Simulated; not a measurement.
**Run report: YZn, single-point calculation**

YZn (Pm-3m, 2 atoms in the cell), computed with DFT, r2SCAN, plane waves, PAW, Ueff = 1 eV on Y d, no spin polarisation.

The structure was built on a prototype by a generator; it need not be a known phase. Figures and captions count atoms from 1; the log counts them from 0 in places.

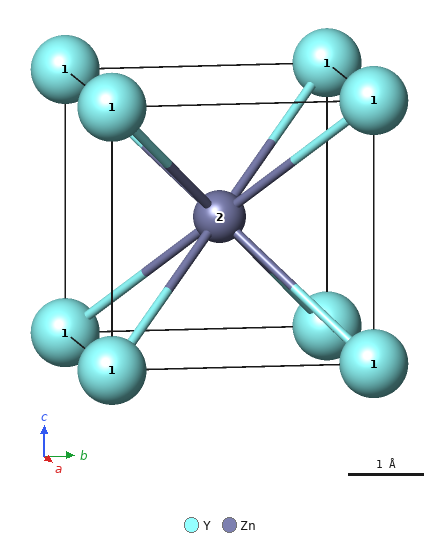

*The structure as given in the input (ball-and-stick view of the cell of the calculation, seen slightly off an axis; atoms are numbered from 1 in the order of the input). An atom can appear more than once, as a periodic image.*

Near neighbours in the periodic cell (some may lie outside the picture): Y has 8 Zn at 3.10 Å; Zn has 8 Y at 3.10 Å.

**Key numbers**

| quantity | value |
| --- | --- |
| outcome | converged |
| space group (tolerance 0.01 Å) | Pm-3m (221) |
| electrons treated | 23 |
| free energy | −7185.1338 eV |
| Fermi energy | 10.525 eV |
| pressure | 0.66 GPa |
| largest force (length of the vector) | under 0.001 eV/Å |
| hardware | 4 threads of Arm Neoverse V1, 24 GiB of memory available, shared host |
| wall time | 1.9 s (CPU time 6.5 s) |
| peak memory | 0.39 GiB |

Settings chosen away from the usual ones: scf.convergence.dr2_threshold = 1e-08, basis.ecutwfc = "300 eV", hamiltonian.hubbard = {"sites": [{"species": "Y", "l": "d", "u_eff": 1.0}], "double_counting": "fll"}. These settings are looser than, or depart from, a standard set-up, so the numbers are not reference values for this system. Warnings of the run: the cutoff is below the recommended one; the SCF threshold is looser than advised for the printed stress.

**Input**
```yaml
crystal:
  lattice:
    - [3.57699841, 0.0, 0.0]
    - [0.0, 3.57699841, 0.0]
    - [0.0, 0.0, 3.57699841]
  atoms:
    - { symbol: "Y", position: [0.0, 0.0, 0.0] }
    - { symbol: Zn, position: [0.5, 0.5, 0.5] }
basis:
  ecutwfc: "300 eV"
  ecutrho_ratio: 4
kpoints:
  mp_grid: { grid: [10, 10, 10] }
hamiltonian:
  xc: r2scan
  hubbard: { sites: [{ species: "Y", l: d, u_eff: 1.0 }], double_counting: fll }
scf:
  occupations: { method: gaussian, width: 0.05 }
  convergence: { dr2_threshold: 1.0e-08 }
output:
  forces: true
  stress: true
  write_density: true
  write_potential: true
  elf: true
  volumetric_format: npy
```

Launch command:
```bash
dft run input.yaml --threads 4 --pin off --max-ram 9216MiB --backend cpu --events-out ev --progress --plain --runs-dir out
```

**What the program printed**
```
Warning: basis.ecutwfc = 300 eV is below the records' recommended 500 eV, and the density's cutoff is lower with it unless basis.ecutrho_ratio is high enough to keep the records' density cutoff: compare with a run at a higher cutoff
Warning: basis.ecutrho_ratio = 4 (ecutrho = 1200 eV) is below the records' recommended 2000 eV
Warning: output.stress: scf.convergence.dr2_threshold = 1e-8 eV is looser than the 2e-10 eV advised for a printed stress (1e-10 eV for each atom of the cell: 2). What an SCF threshold leaves in a stress goes as its square root, and in the free energy as the threshold itself, and one threshold admits the most on a small cell: of the crystals measured, under no hybrid functional and no lock of the moments, on runs that ended without the residual-converged pass, on stresses that held no estimate of that error, the worst erred by over 100 MPa in a component at 1e-7 eV an atom and by under 5 at 1e-10. Set scf.convergence.dr2_threshold to 2e-10 eV or tighter. The threshold is an SCF's pass mark: one that does not reach it within its budget of iterations ends unconverged, or closes short of it on a stop that the run arms, and scf.convergence.dr2_threshold's page says what that costs each kind of run
Y: projections on atomic orbitals take those of the free atom [Ar 3d10] 4s2 4p6 4d1 5s2, of charge +0.00 (hamiltonian.pseudopotentials.projection_atoms); the dataset's partial waves leave at most 3.7e-6 of an orbital's norm unspanned inside its sphere
Zn: projections on atomic orbitals take those of the free atom [Ar] 3d10 4s2, of charge +0.00 (hamiltonian.pseudopotentials.projection_atoms); the dataset's partial waves leave at most 6.8e-7 of an orbital's norm unspanned inside its sphere
Engine: dft, aarch64-unknown-linux-gnu
Pseudopotentials: kind: paw
Pseudopotential: Y, paw, valence charge 11, recommended cutoff 500 eV (meta_gga), Y.paw
Pseudopotential: Zn, paw, valence charge 12, recommended cutoff 500 eV (meta_gga), Zn.paw
Functional definition: r2SCAN
  parameter k0 = 0.174
  parameter k1 = 0.065
  parameter a1 = 4.9479
  exchange = r2scan_x(k0 = k0, k1 = k1, a1 = a1)
  correlation = r2scan_c
Crystal: 2 atoms, lattice volume = 45.767 Å³
Basis set: ecut = 300 eV, 515 PW (Γ), exchange–correlation on 96×96×96 points (64 copies of the dense FFT grid, shifted against one another)
Bands: 16, of which v1, the nominal top of the filled ones, is band 12 counted from 1 (11 counted from 0)
Symmetry: 48 space group operations
Space group: Pm-3m (ITA 221), of the structure as read, at distance tolerance 3.6e-5 Å
k-points: 56 of 1000
Non-local potential: Y, projectors of the file, l = 0: 3, l = 1: 2, l = 2: 2, l = 3: 1
Non-local potential: Zn, projectors of the file, l = 0: 2, l = 1: 2, l = 2: 3, l = 3: 1
PAW form: soft (Blöchl's): semilocal exchange-correlation on the pseudo side does not see the compensation charge
PAW frozen core: Y, regenerated for the run's functional (the file was generated under x = pbe(κ = 0.804, μ = 0.2195149727645171), c = pbe(β = 0.06672455060314922))
PAW frozen core: Zn, regenerated for the run's functional (the file was generated under x = pbe(κ = 0.804, μ = 0.2195149727645171), c = pbe(β = 0.06672455060314922))
PAW one-centre angular grid: Y, 590 points (default); XC on 160 Gauss nodes
PAW one-centre angular grid: Zn, 590 points (default); XC on 261 of its mesh's 2673 points in the sphere
Initial density: superposition of atomic densities (chi_scale 0.1, normalization cell, long waves kept (reshape's long-wave potential 0.00 eV rms))
Initial wavefunctions: pseudopotential atomic-orbital guess
Functional: x = r2scan, c = r2scan; τ floored in thin density (d = 2e-4 eV/Å³)
SCF iter   1: F=—  HF=-7185.304070 eV  |F-HF|=—  |Δ(HF+E_count)|=         —  Δρ=6.24e-2  dr2=1.52e0  dr2_τ=8.80e-3  ethr=3.10e-3  ⟨swp⟩=5.6  Hψ=3950  notcnv=0
preconditioner: auto → none  [metal: Δε(μ)=0.023 eV  Ē_g=12.883 eV  σ=0.050 eV  W_gap=0.26  n_scr=6 (ndim 8)  ℏωp=25.2 eV  f_vac=0.000  D(μ)=1.85/eV (n_scr^D=18)  sad-step TF]
SCF iter   2: F=—  HF=-7185.118053 eV  |F-HF|=—  |Δ(HF+E_count)|=   1.86e-1  Δρ=2.23e-2  dr2=1.04e-1  dr2_τ=6.11e-3  ethr=3.10e-3  ⟨swp⟩=2.0  Hψ=2001  notcnv=0  defer=12
SCF iter   3: F=—  HF=-7185.109568 eV  |F-HF|=—  |Δ(HF+E_count)|=   8.48e-3  Δρ=9.63e-3  dr2=3.06e-2  dr2_τ=7.02e-4  ethr=4.53e-4  ⟨swp⟩=2.0  Hψ=2001  notcnv=0  defer=13
SCF iter   4: F=—  HF=-7185.132738 eV  |F-HF|=—  |Δ(HF+E_count)|=   2.32e-2  Δρ=2.31e-3  dr2=9.00e-4  dr2_τ=5.19e-5  ethr=1.33e-4  ⟨swp⟩=2.0  Hψ=1549  notcnv=0  defer=13
SCF iter   5: F=—  HF=-7185.133960 eV  |F-HF|=—  |Δ(HF+E_count)|=   1.22e-3  Δρ=9.16e-4  dr2=4.95e-4  dr2_τ=1.47e-5  ethr=3.91e-6  ⟨swp⟩=2.3  Hψ=1800  notcnv=0  defer=13
SCF iter   6: F=—  HF=-7185.133823 eV  |F-HF|=—  |Δ(HF+E_count)|=   1.36e-4  Δρ=2.13e-4  dr2=1.44e-5  dr2_τ=1.51e-6  ethr=2.15e-6  ⟨swp⟩=2.6  Hψ=1375  notcnv=0  defer=13
SCF iter   7: F=—  HF=-7185.133830 eV  |F-HF|=—  |Δ(HF+E_count)|=   6.58e-6  Δρ=7.56e-5  dr2=1.36e-6  dr2_τ=6.18e-8  ethr=6.28e-8  ⟨swp⟩=2.0  Hψ=1299  notcnv=0  defer=13
SCF iter   8: F=—  HF=-7185.133832 eV  |F-HF|=—  |Δ(HF+E_count)|=   2.37e-6  Δρ=1.87e-5  dr2=1.02e-7  dr2_τ=1.00e-9  ethr=5.93e-9  ⟨swp⟩=2.0  Hψ=1325  notcnv=0  defer=13
SCF iter   9: F=-7185.133832 eV  HF=-7185.133832 eV  |F-HF|=3.67e-10  |Δ(HF+E_count)|=   2.28e-8  Δρ=1.41e-6  dr2=9.36e-10  dr2_τ=1.01e-11  ethr=4.35e-11  ⟨swp⟩=8.2  Hψ=4870  notcnv=0
SCF 1 converged in 9 iterations: F = -7185.133832 eV  dr2 = 9.36e-10
  greatest PAW one-centre occupation: 0.994 electrons in one spin orbital (limit 2), on the Y atom at site 0 (counted from 0), in its partial waves of l = 0
SCF converged after 9 iterations
Free energy (F): -7185.133832 eV
Harris-Foulkes:  -7185.133832 eV  (|F-HF|=3.67e-10)
Internal energy: -7185.131101 eV  (E = F + TS)
E sigma→0 (E₀):  -7185.132467 eV
Entropy (-TS):   -0.002731 eV (-1.365 meV/atom)
Fermi energy:    10.524913 eV
--- Per-component energies (eV) ---
  E_band       = -78.414961
  E_kinetic    = 434.538032
  E_local      = -2266.684306  (includes V_loc(G=0)·N_el)
  E_nonlocal   = 663.651013
  E_hartree    = 903.129286
  E_xc         = -292.727028
  E_vxc        = -277.084843  (∫ρ·V_xc dr)
  E_hubbard    = 0.916604  (on-site DFT+U / exact-exchange correction)
  E_vhub       = 0.608632  (the Hubbard potential's part of the band-sum identity)
  E_paw        = -4688.084349  (= ΣΔE_a)
  E_vpaw       = -455.140205  (= ΣTr[D̂ρ^β])
  E_aug_tail   = 0.000958  (compensation charges beyond the density's cutoff)
  E_vtau       = 15.436350  (kinetic-family band-sum trace: ∫τ·v_τ [+ j·A + Jᵃ·Aᵃ] dr)
  E_ewald      = -1939.534738
  E_core_change = -0.336572  (= ΣΔE_core)
  E_smearing   = -0.002731  (= −TS)
  E_closure    = 0.000000  (closes the sum)
  Σ components = -7185.133832   (vs F -7185.133832, Δ=0.00e0)
--- Forces (eV/Å), atoms counted from 1 ---
  atom   1  Y     -0.00000000     0.00000000     0.00000000
  atom   2  Zn     0.00000000    -0.00000000    -0.00000000
  max |Σ_I F_I| component: 4.14e-30 eV/Å
--- Stress (GPa, compression-positive) ---
        0.659348       0.000000       0.000000
        0.000000       0.659348       0.000000
        0.000000       0.000000       0.659348
  P = ⅓ Tr σ = 0.6593 GPa (6.593 kbar)
--- Band table (eV; the first three rows and the last of 56) ---
  k-point 0: bands = ["-34.1767", "-13.3530", "-13.3530", "-13.3530", "2.9495", "2.9998", "2.9998", "3.2054", "3.2054", "3.2054", "10.6841", "10.6841", "14.9933", "14.9933", "14.9933", "15.2139"]
  k-point 1: bands = ["-34.1743", "-13.3860", "-13.3503", "-13.3503", "3.0043", "3.0121", "3.1064", "3.1984", "3.1984", "3.2064", "10.6112", "10.7222", "14.1003", "14.1003", "14.7848", "15.0051"]
  k-point 2: bands = ["-34.1673", "-13.4709", "-13.3427", "-13.3427", "3.0187", "3.0534", "3.1893", "3.1893", "3.2118", "3.5587", "10.1684", "10.8370", "13.2514", "13.2514", "14.3801", "15.0370"]
  k-point 55: bands = ["-34.1073", "-13.5913", "-13.5913", "-13.5913", "3.0946", "3.0946", "3.0946", "3.3304", "3.3304", "8.5174", "8.5174", "8.5174", "9.9702", "15.7510", "15.7510", "15.7510"]
Occupation matrices written to [file]
```

**File rho_z.tsv**
```
# z_ang	rho[e/angstrom^3]
# format = dft-planar-average/11
# lattice	3.576998410	0.000000000	0.000000000
# lattice	0.000000000	3.576998410	0.000000000
# lattice	0.000000000	0.000000000	3.576998410
# sites	2
# site	39	0.000000000	0.000000000	0.000000000
# site	30	1.788499205	1.788499205	1.788499205
0.000000	6.160783e-1
0.149042	6.008540e-1
0.298083	5.498383e-1
0.447125	4.600856e-1
0.596166	3.542637e-1
0.745208	2.658673e-1
0.894250	2.174498e-1
1.043291	2.144773e-1
1.192333	2.586196e-1
1.341374	3.856965e-1
1.490416	6.725080e-1
1.639458	1.088266e0
1.788499	1.309056e0
1.937541	1.088266e0
2.086582	6.725080e-1
2.235624	3.856965e-1
2.384666	2.586196e-1
2.533707	2.144773e-1
2.682749	2.174498e-1
2.831790	2.658673e-1
2.980832	3.542637e-1
3.129874	4.600856e-1
3.278915	5.498383e-1
3.427957	6.008540e-1
```

**File v_z.tsv**
```
# z_ang	v_es[eV]	v_tot[eV]
# format = dft-planar-average/11
# xc	r2scan
# density_cutoff_ev	1200
# datasets	Y=:simpson_from_first_knot:soft:shift=0	Zn=:simpson_from_first_knot:soft:shift=0
# lattice	3.576998410	0.000000000	0.000000000
# lattice	0.000000000	3.576998410	0.000000000
# lattice	0.000000000	0.000000000	3.576998410
# sites	2
# site	39	0.000000000	0.000000000	0.000000000
# site	30	1.788499205	1.788499205	1.788499205
0.000000	-1.356993e0	-1.346800e1
0.149042	-1.003668e0	-1.302813e1
0.298083	2.102206e-2	-1.170253e1
0.447125	1.628657e0	-9.609771e0
0.596166	3.612487e0	-7.096825e0
0.745208	5.653467e0	-4.586668e0
0.894250	7.077404e0	-2.750006e0
1.043291	7.387621e0	-2.324469e0
1.192333	6.960829e0	-3.176735e0
1.341374	6.296278e0	-4.460872e0
1.490416	5.618092e0	-5.705141e0
1.639458	5.117382e0	-6.640894e0
1.788499	4.937014e0	-6.970917e0
1.937541	5.117382e0	-6.640894e0
2.086582	5.618092e0	-5.705141e0
2.235624	6.296278e0	-4.460872e0
2.384666	6.960829e0	-3.176735e0
2.533707	7.387621e0	-2.324469e0
2.682749	7.077404e0	-2.750006e0
2.831790	5.653467e0	-4.586668e0
2.980832	3.612487e0	-7.096825e0
3.129874	1.628657e0	-9.609771e0
3.278915	2.102206e-2	-1.170253e1
3.427957	-1.003668e0	-1.302813e1
```
